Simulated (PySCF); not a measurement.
C$_{7}$H$_{13}$FN$_{2}$ (SMILES CN(C)C1=C(F)N(C)CC1)

The calculation's input:

```
{"job": {"kind": "nmr", "xc": "PBE0", "basis": "pcSseg-1"}, "charge": 0, "multiplicity": 1}
C     -2.326322    -0.317098     1.184544
N     -1.731055    -0.213633    -0.129471
C     -2.518865     0.581795    -1.048736
C     -0.353893     0.004345    -0.155129
C      0.541108     0.090969     0.834360
F      0.332089     0.052166     2.168371
N      1.871717     0.271710     0.419988
C      2.909088    -0.386103     1.181504
C      1.868888    -0.001436    -1.012529
C      0.404340     0.139663    -1.457239
H     -1.789368    -1.063349     1.765788
H     -2.313875     0.633161     1.734031
H     -3.360189    -0.642244     1.071708
H     -2.569976     1.640587    -0.757452
H     -2.099127     0.512137    -2.049042
H     -3.532453     0.181522    -1.071740
H      2.775825    -0.152402     2.235590
H      3.876151    -0.005140     0.854700
H      2.897233    -1.478385     1.053552
H      2.233851    -1.021790    -1.204521
H      2.532045     0.701206    -1.521818
H      0.116100    -0.622697    -2.181662
H      0.231936     1.122000    -1.904718
```

Command:

```sh
OMP_NUM_THREADS=1 python probes_run.py task.json out
```

Geometry: GFN2-xTB.

All numbers below come from PySCF 2.14.0, PBE0/pcSseg-1, SCF density, gas phase, non-relativistic.

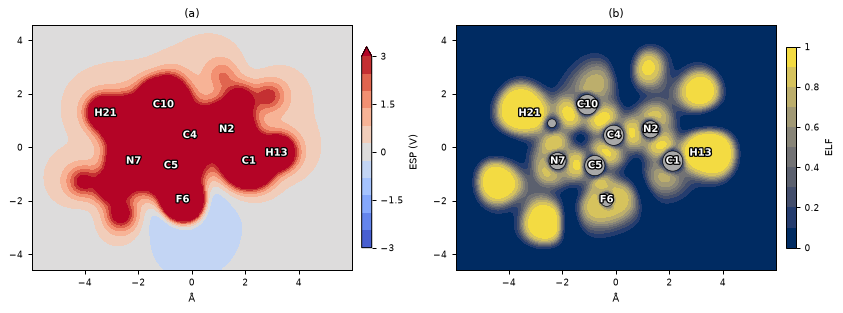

Figure 1. (a) molecular electrostatic potential; (b) ELF on the plane of atoms N2, C4 and C10. Grey discs cover the atomic cores in the ELF map.

Question: Read the bonding off the picture.

Answer:
- The section cuts through C, N, F and H sites.
- C–C (1.34 Å): the ELF peaks at about 0.90 between the atoms (a short, multiple covalent bond).
- C–F (1.35 Å): the ELF peaks at about 0.85 between the atoms; a polar covalent bond.
- C–N (1.39 Å): the ELF peaks at about 0.90 between the atoms: a covalent bond.
- C–H (1.09 Å): the ELF climbs to about 1 towards the hydrogen, as it does in any bond to H: an ordinary covalent bond to hydrogen.
- C–N (1.45 Å): the ELF peaks at about 0.95 between the atoms, as expected for a shared electron pair.
- The ELF also peaks beside F6, away from the bonds: lone-pair regions.
- In this plane, outside the dense part of the molecule, the potential is most negative (−0.8 V) near F6.

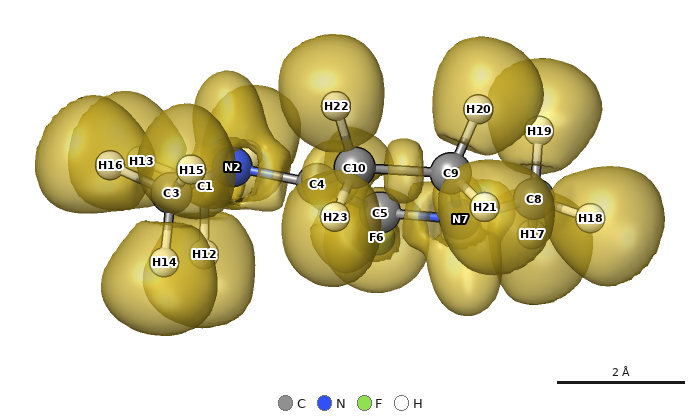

Figure 2. Isosurface of the ELF at 0.75 (yellow), seen from one side. Only the valence region is drawn (cores and ρ < 0.01 e/Å³ removed).

Question: Describe the localisation domains.

Answer: The surface consists of three regions between bonded C–C atoms (shared pairs), 13 regions around hydrogen nuclei, one region on F in which the atom's valence shell and bonds are merged and two regions on N in which the atom's valence shell and bonds are merged.

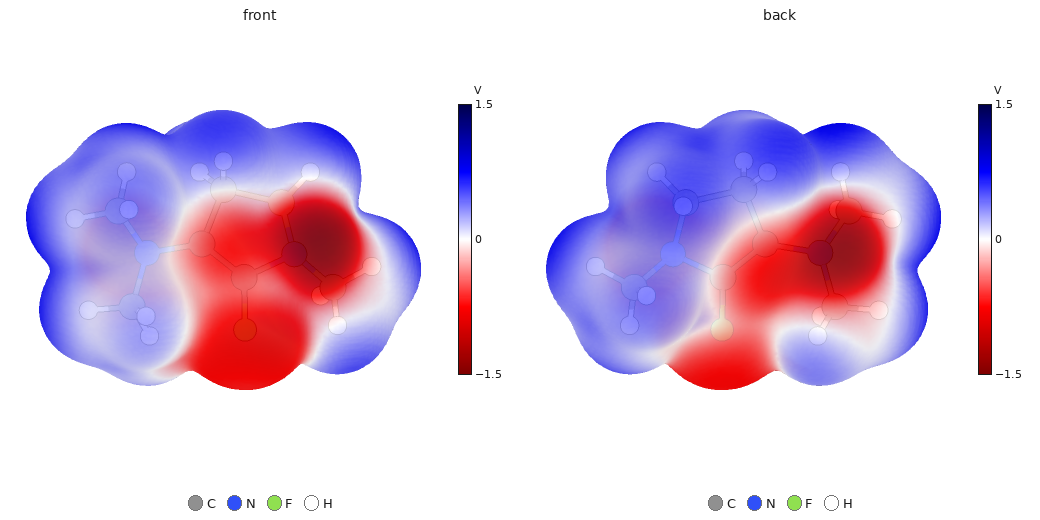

Figure 3. The molecular electrostatic potential painted on the density surface at 0.002 e/bohr³, seen from the front and from behind; the colour scale runs from red (negative) to blue (positive).

Question: Which sites attract a positive test charge, and which a negative one?

Answer: A positive charge is drawn to the negative regions and a negative charge to the positive ones. The most negative region (about −1.4 V, or −32 kcal/mol for a unit charge) lies over N2 and N7, the most positive (about +0.7 V, or +16 kcal/mol for a unit charge) over H15, H16, H18 and H21.

Question: How polar is the molecule by this calculation?

Answer: Its dipole moment is 1.41 D.

Timing: the PBE0/pcSseg-1 NMR shielding run behind this (23 atoms in its input) took 54 s on one thread of Arm Neoverse V2, with a peak memory of 1.1 GiB. The host was shared, so the time is rough.
